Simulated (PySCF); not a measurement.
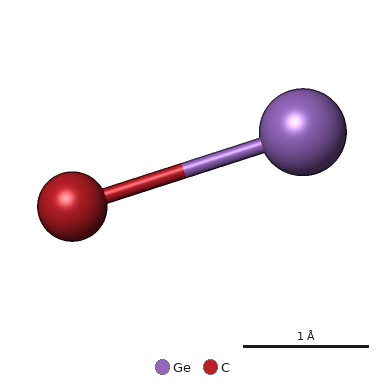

A diatomic species, drawn at its r2SCAN0/3-21G (UKS) bond length. Charge +1, quartet. Singly occupied orbitals: π↑↑ σ↑. Program: PySCF 2.14.0; non-relativistic.

Give the equilibrium distance, the harmonic wavenumber and the dissociation energy to ground-configuration atoms with BP86/3-21G (UKS); CCSD/3-21G (UHF); HF/3-21G (UHF); LC-wPBE/3-21G (UKS); MP2/3-21G (UHF); SCS-MP2/3-21G (UHF); r2SCAN0/3-21G (UKS); r2SCANh/3-21G (UKS).

The species is CGe(+).

```json
{"level": "BP86/3-21G (UKS)", "r_e (Å)": "1.972", "ω_e (cm⁻¹)": "653", "D_e (eV)": "3.75"}
{"level": "CCSD/3-21G (UHF)", "r_e (Å)": "1.959", "ω_e (cm⁻¹)": "699", "D_e (eV)": "2.82"}
{"level": "HF/3-21G (UHF)", "r_e (Å)": "1.926", "ω_e (cm⁻¹)": "753", "D_e (eV)": "2.12"}
{"level": "LC-wPBE/3-21G (UKS)", "r_e (Å)": "1.921", "ω_e (cm⁻¹)": "741", "D_e (eV)": "3.07"}
{"level": "MP2/3-21G (UHF)", "r_e (Å)": "1.950", "ω_e (cm⁻¹)": "721", "D_e (eV)": "2.76"}
{"level": "SCS-MP2/3-21G (UHF)", "r_e (Å)": "1.946", "ω_e (cm⁻¹)": "727", "D_e (eV)": "2.54"}
{"level": "r2SCAN0/3-21G (UKS)", "r_e (Å)": "1.941", "ω_e (cm⁻¹)": "710", "D_e (eV)": "3.36"}
{"level": "r2SCANh/3-21G (UKS)", "r_e (Å)": "1.949", "ω_e (cm⁻¹)": "696", "D_e (eV)": "3.57"}
```
